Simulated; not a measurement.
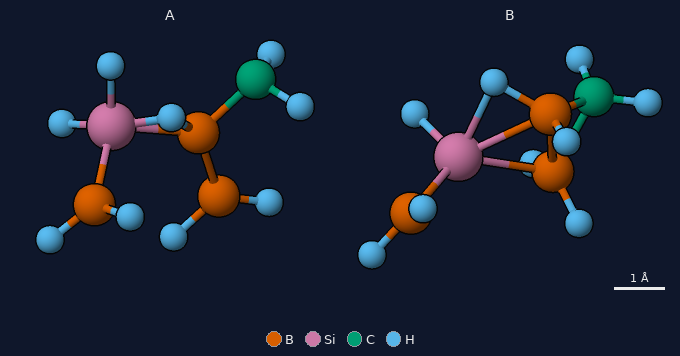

Two geometries of CH₉B₃Si, drawn at one scale. One is the start of a relaxation, the other its converged end. A ball-and-stick model, seen at a tilt.

The calculation used UKS PBE-D4/6-31G. Set-up: collinear spin; force threshold 0.02 eV/Å; at most 50 steps.

Which geometry has the lower energy?

Structure B is the relaxed one. The run was meant to prepare an end point of a later path (hydrogen shift) calculation, from a guessed geometry; whether the relaxed structure still is that end point isn't judged here. An H atom moves most after the best rigid fit: 1.71 Å. Largest moves by element: H 1.71 Å, B 1.08 Å, Si 0.79 Å, C 0.62 Å. Among the contacts that change: H–Si 1.235 → 2.762 Å, B–H 2.737 → 1.306 Å, B–C 2.827 → 1.745 Å, B–Si 3.185 → 2.104 Å. Bonds break: H–Si (1.24 → 2.76 Å). Among the angles between lasting bonds that change: Si–B–H 38.3° → 108.2°, Si–B–B 121.7° → 62.2°, B–B–C 116.2° → 59.8°. The energy falls by 727.2 kJ/mol in 33 accepted moves (37 points after the start). The largest force component goes from 8.3 to 0.011 eV/Å. The line search rejected the trial steps at points 17, 24, 32, 36 of the run, counted from 0. The forces were under the threshold at step 33 (counted from 0), but the run went on from there.

The PBE-D4/6-31G relaxation behind this (14 atoms in its input) needed 2 min of wall time on 2 threads of Arm Neoverse V1, with a peak memory of 0.18 GiB. Launch command: `dft run input.yaml --threads 2 --pin off --max-ram 3072MiB --backend cpu --events-out ev --progress --plain --runs-dir out`. The host was shared with other jobs. The program was a development build.
